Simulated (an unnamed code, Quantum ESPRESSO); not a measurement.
# Work function of V(100), 5 layers, one monolayer of Sn on bridge sites, part 2 of 6

Wanted: work functions and the surface dipole of V(100), 5 layers, one monolayer of Sn on bridge sites at several levels, with their cost.

Quantum ESPRESSO 7.5; plane-wave DFT, PBE, GBRV ultrasoft pseudopotentials; geometry and cross-check by the unnamed code with PAW datasets.

So far. Step 2 (Geometry from the unnamed code): The relaxation lowers the energy by 12 meV an atom. Held were the atoms numbered 1, 2 and 3; the forces quoted are those on the free ones.

### Step 3. SCF with pw.x

The two faces differ, so the slab has a dipole. tefield with eamp = 0 and dipfield cancel the false field of the periodic images; the ramp (emaxpos, eopreg) must lie in the vacuum. pw.x drops all symmetry for this, which costs k-points.

Level of this step: plane-wave DFT, PBE, GBRV ultrasoft pseudopotentials (Quantum ESPRESSO 7.5).

Input file scf.in:

```
&control
  prefix = 'scf'
  outdir = './out'
  pseudo_dir = './pseudo'
  calculation = 'scf'
  tprnfor = .true.
  tefield = .true.
  dipfield = .true.
/
&system
  ibrav = 0
  nat = 6
  ntyp = 2
  ecutwfc = 40
  ecutrho = 200
  occupations = 'smearing'
  smearing = 'mv'
  degauss = 0.02
  edir = 3
  emaxpos = 0.97
  eopreg = 0.04
  eamp = 0.0
/
&electrons
  conv_thr = 1e-07
  mixing_beta = 0.4
  electron_maxstep = 120
  mixing_mode = 'local-TF'
/
ATOMIC_SPECIES
  V   50.9415  v_pbe_v1.4.uspp.F.UPF
  Sn  118.7100  sn_pbe_v1.4.uspp.F.UPF
CELL_PARAMETERS angstrom
  3.02000000000000 0.00000000000000 0.00000000000000
  0.00000000000000 3.02000000000000 0.00000000000000
  0.00000000000000 0.00000000000000 25.04000000000000
ATOMIC_POSITIONS crystal
  V   0.000000000000 0.000000000000 0.331469648600
  V   0.500000000000 0.500000000000 0.391773162900
  V   0.000000000000 0.000000000000 0.452076677300
  V   0.500000000000 0.500000000000 0.512139143322
  V   0.000000000000 0.000000000000 0.565112814728
  Sn  0.500000000000 0.000000000000 0.666441364097
K_POINTS automatic
  8 8 1 0 0 0
```

The run is started by

```
> OMP_NUM_THREADS=1 mpirun -n 4 pw.x -nk 4 -in scf.in > scf.out
```

What it wrote:

```text
Program PWSCF v.7.5 starts
[citation notice left out]

     Parallel version (MPI & OpenMP), running on       4 processor cores
     Number of MPI processes:                 4
     Threads/MPI process:                     1

     MPI processes distributed on     1 nodes
[...]
Current dimensions of program PWSCF are:
     Max number of different atomic species (ntypx) = 10
     Max number of k-points (npk) =  40000
     Max angular momentum in pseudopotentials (lmaxx) =  4
     Presently no symmetry can be used with electric field

     K-points division:     npool     =       4
     Subspace diagonalization in iterative solution of the eigenvalue problem:
     a serial algorithm will be used

     G-vector sticks info
     --------------------
     sticks:   dense  smooth     PW     G-vecs:    dense   smooth      PW
     Sum         517     421    137                73577    52827    9387

     Using Slab Decomposition

     bravais-lattice index     =            0
     lattice parameter (alat)  =       5.7070  a.u.
     unit-cell volume          =    1541.1496 (a.u.)^3
     number of atoms/cell      =            6
     number of atomic types    =            2
     number of electrons       =        79.00
     number of Kohn-Sham states=           48
     kinetic-energy cutoff     =      40.0000  Ry
     charge density cutoff     =     200.0000  Ry
     scf convergence threshold =      1.0E-07
     mixing beta               =       0.4000
     number of iterations used =            8  local-TF  mixing
     Exchange-correlation=  SLA  PW   PBX  PBC
                           (   1   4   3   4   0   0   0)

     celldm(1)=   5.706973  celldm(2)=   0.000000  celldm(3)=   0.000000
     celldm(4)=   0.000000  celldm(5)=   0.000000  celldm(6)=   0.000000

     crystal axes: (cart. coord. in units of alat)
               a(1) = (   1.000000   0.000000   0.000000 )
               a(2) = (   0.000000   1.000000   0.000000 )
               a(3) = (   0.000000   0.000000   8.291391 )

     reciprocal axes: (cart. coord. in units 2 pi/alat)
               b(1) = (  1.000000  0.000000  0.000000 )
               b(2) = (  0.000000  1.000000  0.000000 )
               b(3) = (  0.000000  0.000000  0.120607 )

     PseudoPot. # 1 for V  read from file:
     ./pseudo/v_pbe_v1.4.uspp.F.UPF
     Pseudo is Ultrasoft + core correction, Zval = 13.0
     Generated by new atomic code, or converted to UPF format
     Using radial grid of  853 points,  6 beta functions with:
                l(1) =   0
                l(2) =   0
                l(3) =   1
                l(4) =   1
                l(5) =   2
                l(6) =   2
     Q(r) pseudized with  8 coefficients,  rinner =    1.100   1.100   1.100
                                                       1.100   1.100

     PseudoPot. # 2 for Sn read from file:
     ./pseudo/sn_pbe_v1.4.uspp.F.UPF
     Pseudo is Ultrasoft + core correction, Zval = 14.0
     Generated by new atomic code, or converted to UPF format
     Using radial grid of  891 points,  6 beta functions with:
                l(1) =   0
                l(2) =   0
                l(3) =   1
                l(4) =   1
                l(5) =   2
                l(6) =   2
     Q(r) pseudized with  8 coefficients,  rinner =    1.350   1.350   1.350
                                                       1.350   1.350

     atomic species   valence    mass     pseudopotential
     V                13.00    50.94150     V ( 1.00)
     Sn               14.00   118.71000     Sn( 1.00)

     No symmetry found

   Cartesian axes

     site n.     atom                  positions (alat units)
         1        V      tau(   1) = (   0.0000000   0.0000000   2.7483444  )
         2        V      tau(   2) = (   0.5000000   0.5000000   3.2483444  )
         3        V      tau(   3) = (   0.0000000   0.0000000   3.7483444  )
         4        V      tau(   4) = (   0.5000000   0.5000000   4.2463457  )
         5        V      tau(   5) = (   0.0000000   0.0000000   4.6855712  )
         6        Sn     tau(   6) = (   0.5000000   0.0000000   5.5257257  )

     number of k points=    34  Marzari-Vanderbilt smearing, width (Ry)=  0.0200
                       cart. coord. in units 2pi/alat
        k(    1) = (   0.0000000   0.0000000   0.0000000), wk =   0.0312500
        k(    2) = (   0.0000000   0.1250000   0.0000000), wk =   0.0625000
        k(    3) = (   0.0000000   0.2500000   0.0000000), wk =   0.0625000
        k(    4) = (   0.0000000   0.3750000   0.0000000), wk =   0.0625000
        k(    5) = (   0.0000000  -0.5000000   0.0000000), wk =   0.0312500
        k(    6) = (   0.1250000   0.0000000   0.0000000), wk =   0.0625000
        k(    7) = (   0.1250000   0.1250000   0.0000000), wk =   0.0625000
        k(    8) = (   0.1250000   0.2500000   0.0000000), wk =   0.0625000
        k(    9) = (   0.1250000   0.3750000   0.0000000), wk =   0.0625000
        k(   10) = (   0.1250000  -0.5000000   0.0000000), wk =   0.0625000
[...]
k(   34) = (  -0.5000000  -0.5000000   0.0000000), wk =   0.0312500

     Dense  grid:    73577 G-vectors     FFT dimensions: (  25,  25, 216)

     Smooth grid:    52827 G-vectors     FFT dimensions: (  24,  24, 192)

     Check: negative core charge=   -0.000003

     Initial potential from superposition of free atoms

     starting charge      77.9938, renormalised to      79.0000

     negative rho (up, down):  5.247E-03 0.000E+00

     Adding external electric field

     Computed dipole along edir(3) :
        Dipole                8.5043 Ry au,         21.6158 Debye
        Dipole field          0.0693 Ry au,

        Potential amp.       -6.3000 Ry
        Total length         45.4260 bohr

     Starting wfcs are   59 randomized atomic wfcs

     Self-consistent Calculation

     iteration #  1     ecut=    40.00 Ry     beta= 0.40
     Davidson diagonalization with overlap
     ethr =  1.00E-02,  avg # of iterations = 17.2

     negative rho (up, down):  2.416E+00 0.000E+00

     Adding external electric field

     Computed dipole along edir(3) :
        Dipole              -67.7719 Ry au,       -172.2590 Debye
        Dipole field         -0.5526 Ry au,

        Potential amp.       50.2052 Ry
        Total length         45.4260 bohr

[...]
total energy              =    -884.43092193 Ry
     estimated scf accuracy    <       0.00000648 Ry

     iteration # 99     ecut=    40.00 Ry     beta= 0.40
[...]
negative rho (up, down):  6.830E-03 0.000E+00

[...]
Dipole               -0.0600 Ry au,         -0.1525 Debye
[...]
total energy              =    -884.43092280 Ry
     estimated scf accuracy    <       0.00000796 Ry

     iteration #100     ecut=    40.00 Ry     beta= 0.40
[...]
negative rho (up, down):  6.714E-03 0.000E+00

[...]
Dipole               -0.0606 Ry au,         -0.1541 Debye
[...]
total energy              =    -884.43092236 Ry
     estimated scf accuracy    <       0.00000379 Ry

     iteration #101     ecut=    40.00 Ry     beta= 0.40
[...]
negative rho (up, down):  6.712E-03 0.000E+00

[...]
Dipole               -0.0600 Ry au,         -0.1525 Debye
[...]
total energy              =    -884.43092251 Ry
     estimated scf accuracy    <       0.00000079 Ry

     iteration #102     ecut=    40.00 Ry     beta= 0.40
[...]
negative rho (up, down):  6.698E-03 0.000E+00

[...]
Dipole               -0.0601 Ry au,         -0.1527 Debye
[...]
total energy              =    -884.43092259 Ry
     estimated scf accuracy    <       0.00000061 Ry

     iteration #103     ecut=    40.00 Ry     beta= 0.40
[...]
negative rho (up, down):  6.701E-03 0.000E+00

[...]
Dipole               -0.0600 Ry au,         -0.1524 Debye
[...]
total energy              =    -884.43092262 Ry
     estimated scf accuracy    <       0.00000087 Ry

     iteration #104     ecut=    40.00 Ry     beta= 0.40
[...]
negative rho (up, down):  6.700E-03 0.000E+00

[...]
Dipole               -0.0599 Ry au,         -0.1523 Debye
[...]
total energy              =    -884.43092262 Ry
     estimated scf accuracy    <       0.00000010 Ry

     iteration #105     ecut=    40.00 Ry     beta= 0.40
[...]
negative rho (up, down):  6.682E-03 0.000E+00

[...]
Dipole               -0.0587 Ry au,         -0.1492 Debye
[...]
End of self-consistent calculation

          k = 0.0000 0.0000 0.0000 (  6563 PWs)   bands (ev):

   -60.3327 -60.0612 -59.9190 -59.7753 -59.5757 -34.2371 -34.1216 -34.1190
   -33.9648 -33.9366 -33.9057 -33.8701 -33.7373 -33.7314 -33.6380 -33.4900
   -33.4869 -33.3713 -33.2475 -33.2467 -17.5838 -17.3674 -17.1931 -17.1790
   -17.1493  -5.8041  -2.2224  -0.9193   0.4633   1.0141   1.1433   1.3706
     1.7621   2.4416   3.1369   3.8911   4.1290   4.1293   4.1995   4.2987
     4.3119   4.5530   4.5750   4.6587   4.7213   5.5194   5.5367   5.5475

          k = 0.0000 0.1250 0.0000 (  6559 PWs)   bands (ev):

   -60.3289 -60.0540 -59.9120 -59.7780 -59.5810 -34.2427 -34.1498 -34.1133
   -34.0061 -33.9583 -33.8880 -33.8413 -33.7935 -33.7236 -33.5899 -33.5177
   -33.4949 -33.3479 -33.2648 -33.2622 -17.5473 -17.3481 -17.1994 -17.1914
   -17.1660  -5.5475  -1.9274  -0.6637   0.6373   1.1518   1.3149   1.4580
     1.9171   2.5802   3.0810   3.7826   3.7871   3.9055   4.0371   4.2522
     4.3388   4.3892   4.4812   5.0542   5.0963   5.2206   5.4481   5.9396

          k = 0.0000 0.2500 0.0000 (  6601 PWs)   bands (ev):

   -60.3197 -60.0363 -59.8922 -59.7867 -59.5948 -34.2617 -34.2160 -34.0933
   -34.0717 -34.0205 -33.8561 -33.8419 -33.8183 -33.6997 -33.5671 -33.5259
   -33.5175 -33.3233 -33.3120 -33.2853 -17.4839 -17.2765 -17.2481 -17.2062
   -17.1873  -4.7801  -1.1081  -0.0067   0.9654   1.3534   1.5383   1.7710
     2.4772   2.8198   3.2901   3.3012   3.4285   3.6664   3.8716   3.9068
     4.1089   4.2454   4.9155   4.9602   5.2114   5.2496   5.4537   5.6197

          k = 0.0000 0.3750 0.0000 (  6612 PWs)   bands (ev):

   -60.3106 -60.0183 -59.8643 -59.8019 -59.6104 -34.2892 -34.2746 -34.1175
   -34.0902 -34.0731 -33.8941 -33.8283 -33.7903 -33.6585 -33.5615 -33.5503
   -33.5192 -33.3720 -33.3113 -33.2947 -17.4500 -17.2962 -17.2460 -17.1832
   -17.1744  -3.5582   0.0029   0.6055   1.1038   1.4058   1.4468   1.6270
     2.4733   2.9340   3.0637   3.2290   3.4309   3.5302   3.6352   3.8099
     4.1573   4.4110   4.6988   4.7296   5.1867   5.3474   5.3479   5.6644

          k = 0.0000-0.5000 0.0000 (  6604 PWs)   bands (ev):

   -60.3067 -60.0108 -59.8441 -59.8164 -59.6175 -34.3003 -34.3000 -34.1329
   -34.1182 -34.0646 -33.9131 -33.8345 -33.7675 -33.6203 -33.5795 -33.5573
   -33.5163 -33.4039 -33.3099 -33.2947 -17.4408 -17.3160 -17.2624 -17.1814
   -17.1271  -2.5580   0.0169   0.7551   0.8230   0.9827   1.4794   1.5941
     2.8125   2.9200   2.9336   3.2573   3.5222   3.5629   3.6686   3.6825
     4.4738   4.5467   4.5806   4.7293   5.2687   5.4396   5.6221   5.9049

          k = 0.1250 0.0000 0.0000 (  6559 PWs)   bands (ev):

   -60.3289 -60.0540 -59.9120 -59.7780 -59.5810 -34.2426 -34.1524 -34.1107
   -34.0012 -33.9359 -33.9203 -33.8355 -33.7918 -33.7290 -33.5868 -33.5166
   -33.4978 -33.3466 -33.2636 -33.2634 -17.5486 -17.3461 -17.2143 -17.1773
   -17.1662  -5.5459  -1.9270  -0.6608   0.6422   1.1601   1.3072   1.4620
     1.8688   2.5338   3.1197   3.7868   3.7959   3.9074   4.0585   4.2542
     4.3526   4.3908   4.5041   5.0624   5.1074   5.2113   5.4415   5.9438

[...]
the Fermi energy is     3.8942 ev

!    total energy              =    -884.43092261 Ry
     estimated scf accuracy    <       0.00000004 Ry
     smearing contrib. (-TS)   =       0.00039670 Ry
     internal energy E=F+TS    =    -884.43131931 Ry

     The total energy is F=E-TS. E is the sum of the following terms:
     one-electron contribution =   -7415.94911051 Ry
     hartree contribution      =    3714.72436990 Ry
     xc contribution           =    -140.92676575 Ry
     ewald contribution        =    2957.72015895 Ry
     electric field correction =       0.00002810 Ry

     convergence has been achieved in 105 iterations

     negative rho (up, down):  6.682E-03 0.000E+00

     Forces acting on atoms (cartesian axes, Ry/au):

     atom    1 type  1   force =    -0.00000019    0.00000010    0.04973765
     atom    2 type  1   force =     0.00000002    0.00000008   -0.03999181
     atom    3 type  1   force =     0.00000016    0.00000006   -0.00912287
     atom    4 type  1   force =    -0.00000006   -0.00000004    0.00178820
     atom    5 type  1   force =     0.00000007    0.00000005   -0.00335098
     atom    6 type  2   force =     0.00000000   -0.00000025    0.00093981

     Total force =     0.064589     Total SCF correction =     0.001644

[...]
=------------------------------------------------------------------------------=
   JOB DONE.
=------------------------------------------------------------------------------=
[key lines of the parts left out:]
Dipole field         -0.0005 Ry au,
```

This step gave:

```
free energy             : -12033.2957 eV
Fermi energy            : 3.894 eV
dipole along the normal : -0.03106 e·Å
```

By routine:

```csv
routine,calls
PWSCF,1
electrons,1
c_bands,105
cegterg,954
h_psi,5085
fftw,293974
vloc_psi,5085
sum_band,105
calbec,6066
add_vuspsi,5085
s_psi,5085
h_psi:calbec,5085
mix_rho,105
ffts,11735
```

The run needed 105 iterations to bring the estimated error under 1e-07 Ry; the largest force on any atom, held or free, is 1.28 eV/Å.

### Step 4. Electrostatic potential

The vacuum level is read from the electrostatic potential (plot_num = 11), averaged over planes.

Input file pot.in:

```
&inputpp
  prefix = 'scf'
  outdir = './out'
  filplot = 'pot.dat'
  plot_num = 11
/
```

The run is started by

```
> OMP_NUM_THREADS=1 mpirun -n 4 pp.x -in pot.in > pot.out
```

What it wrote:

```text
[banner, memory and clock lines left out]
Program POST-PROC v.7.5 starts

          URL

     ./out/scf.save/

     IMPORTANT: XC functional enforced from input :
     Exchange-correlation= PBE
                           (   1   4   3   4   0   0   0)
     Any further DFT definition will be discarded
     Please, verify this is what you really want

     Check: negative core charge=   -0.000003

     negative rho (up, down):  6.682E-03 0.000E+00

     Adding external electric field

     Computed dipole along edir(3) :
        Dipole               -0.0587 Ry au,         -0.1492 Debye
        Dipole field         -0.0005 Ry au,

        Potential amp.        0.0435 Ry
        Total length         45.4260 bohr

     Calling punch_plot, plot_num =  11

     Adding external electric field

     Computed dipole along edir(3) :
        Dipole               -0.0587 Ry au,         -0.1492 Debye
        Dipole field         -0.0005 Ry au,

        Potential amp.        0.0435 Ry
        Total length         45.4260 bohr

     Writing data to file  pot.dat
     Message from routine chdens:
     namelist plot not found or invalid, exiting
```

Numbers from this step:

| Property | Result |
| --- | --- |
| work function of the upper face | 4.449 eV |
| slope of the potential above | 2.30e-4 eV/Å |
| upper vacuum line continued to the top atoms, over the Fermi level | 4.448 eV |
| work function of the lower face | 3.832 eV |
| slope of the potential below | -6.35e-4 eV/Å |
| lower vacuum line continued to the bottom atoms, over the Fermi level | 3.829 eV |

The potential energy, planar mean oscillates, so the rows of the table below give means over windows of 1.51 Å about each position, cut where the curve ends. Its maxima inside the range that stand out by 2 % of the span (Å: eV): 9.0: -5.92, 10.5: -5.95, 12.1: -6.03, 13.4: -9.00, 15.3: 0.780. Its minima: 8.3: -14.3, 9.9: -14.0, 11.4: -14.1, 12.9: -14.2, 14.1: -14.5, 16.7: -16.9.

Electrostatic potential energy of an electron, with the sawtooth; zero at the Fermi level. The potential energy, planar mean by z; means over each step:

```csv
z (Å),"potential energy, planar mean (eV)"
0.76,3.85
2.27,3.83
3.78,3.83
5.29,3.75
6.80,1.91
8.31,-9.71
9.82,-10.0
11.33,-10.1
12.84,-10.7
14.35,-9.21
15.86,-5.49
17.37,-6.78
18.88,4.04
20.39,4.44
21.90,4.45
23.41,4.45
24.92,4.29
```

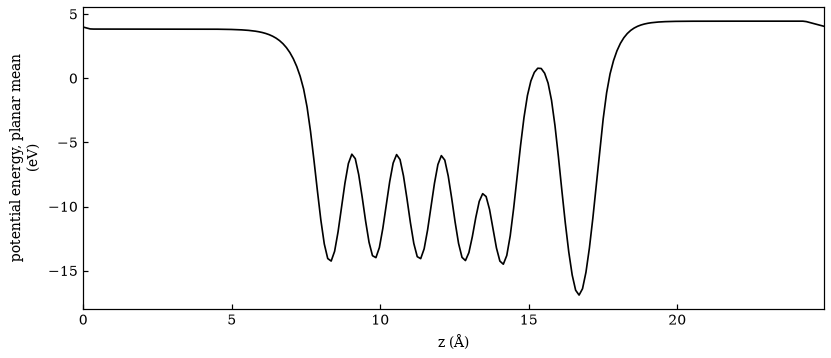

Potential energy, planar mean against z.

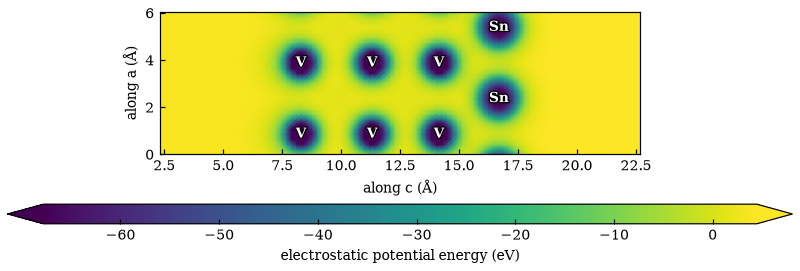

Electrostatic potential energy in the ca plane at fractional y = 0.000, with atoms of V and Sn within 0.2 Å of it. With pseudopotentials it is smooth inside the atoms' cores, unlike the true potential. The map starts off the cell's origin, so that atoms lie inside it. The far vacuum is left out of the map.

The vacuum is flat to 0.6 meV/Å, so its level is well defined. Inside the slab the curve depends on the local part of the pseudopotentials; only the vacuum level has a meaning of its own.

### Step 5. Macroscopic average

average.x takes the planar mean and smooths it over a window of one repeat.

Input file avg.in:

```
1
pot.dat
1.0
663
3
2.8534864482
```

The run is started by

```
> OMP_NUM_THREADS=1 average.x < avg.in > avg.out
```

What it wrote:

```text
[banner, memory and clock lines left out]
Program AVERAGE v.7.5 starts

          URL

     Reading header from file  pot.dat
     Reading data from file  pot.dat
     Output written to file avg.dat

[...]
```

Read from the output:

* average.x's running mean inside the slab, on the run's own zero: -6.163 eV
* mean potential by an exact Fourier window inside the slab, on the run's own zero: -6.162 eV

The potential energy (planar mean) oscillates, so the rows of the table below give means over windows of 1.53 Å about each position, cut where the curve ends. Its maxima inside the range that stand out by 2 % of the span (Å: eV): 9.0: -5.96, 10.6: -5.95, 12.1: -6.02, 13.5: -8.98, 15.3: 0.809, 24.2: 4.45. Its minima: 8.3: -14.3, 9.8: -14.0, 11.3: -14.1, 12.8: -14.2, 14.1: -14.5, 16.7: -16.9.

Electrostatic potential energy of an electron, with the sawtooth; zero at the Fermi level; window 1.5100 Å. Table of potential energy by z; means over each step:

```csv
z (Å),planar mean (eV),running mean (eV)
0.77,3.85,3.88
2.29,3.83,3.83
3.82,3.83,3.83
5.35,3.73,3.69
6.88,1.50,0.623
8.41,-9.86,-9.23
9.95,-9.97,-10.0
11.47,-10.1,-10.1
13.00,-11.1,-11.1
14.53,-7.83,-7.35
16.06,-7.87,-7.53
17.59,-3.79,-4.06
19.12,4.23,4.08
20.65,4.44,4.44
22.18,4.45,4.45
23.71,4.44,4.41
```

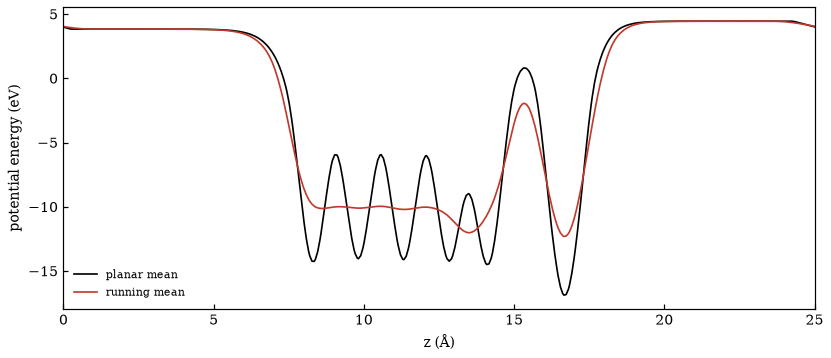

Potential energy against z.

Where the running mean is not flat inside, average.x's window, rounded to the grid, doesn't match the spacings there.

(Continued in part 3 of 6.)

[Logs are printed without paths, hosts, clocks, repeated set-up lines and the standing remarks that a program may print on its own settings, such as how far it seeks lower states.]

[Hosts, paths, dates, database ids (printed as entryN), source tags and the programs' standing remarks are cut or masked in the printed files.]

[Maps of the electrostatic potential energy from the unnamed code leave out the sawtooth potential of an applied field or a dipole correction, so their vacuum need not be flat; planar profiles and work functions include it.]
